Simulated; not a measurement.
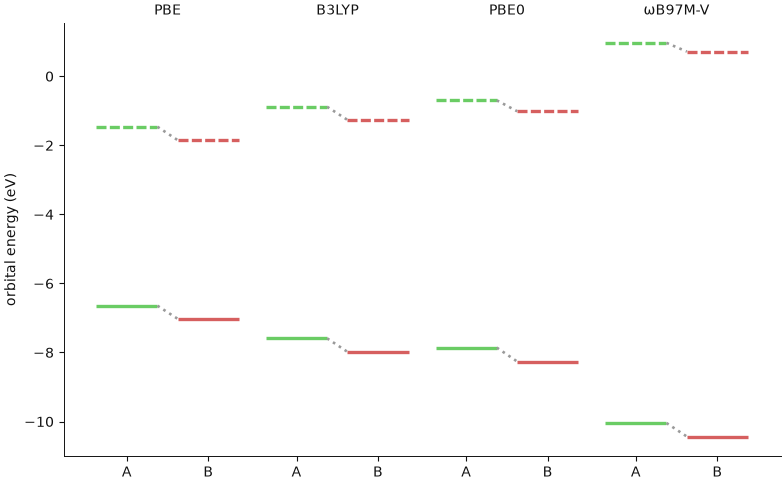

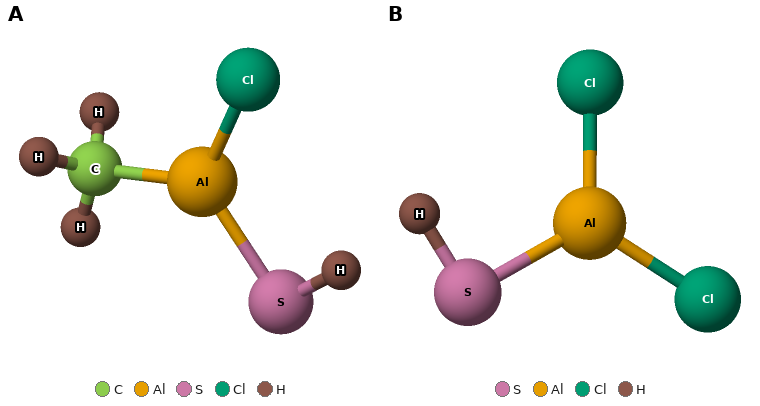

One change: A, CH₄AlClS (SMILES [CH3][Al]([SH])[Cl]), becomes B, AlHSCl₂ (SMILES [SH][Al]([Cl])[Cl]). CH₃ on Al is replaced by Cl. HOMO (solid) and LUMO (dashed) computed in def2-TZVPP at PBE0-D4/def2-TZVP geometries, both minima by their frequencies, gas phase. Empty levels above zero depend strongly on the basis.

> What does the change do to HOMO and LUMO?

PBE: the HOMO falls by 0.38 eV, the LUMO falls by 0.39 eV, and the separation goes from 5.18 to 5.18 eV. B3LYP: the HOMO falls by 0.39 eV, the LUMO falls by 0.38 eV, and the separation goes from 6.71 to 6.72 eV. PBE0: the HOMO falls by 0.40 eV, the LUMO falls by 0.32 eV, and the separation goes from 7.16 to 7.25 eV. ωB97M-V: the HOMO falls by 0.39 eV, the LUMO falls by 0.25 eV, and the separation goes from 11.01 to 11.15 eV.

> Do the functionals agree on the effect?

They agree on the direction for both levels; the HOMO shift lies between −0.40 and −0.38 eV and the LUMO shift between −0.39 and −0.25 eV, while the separations themselves differ by up to 6.0 eV between functionals.
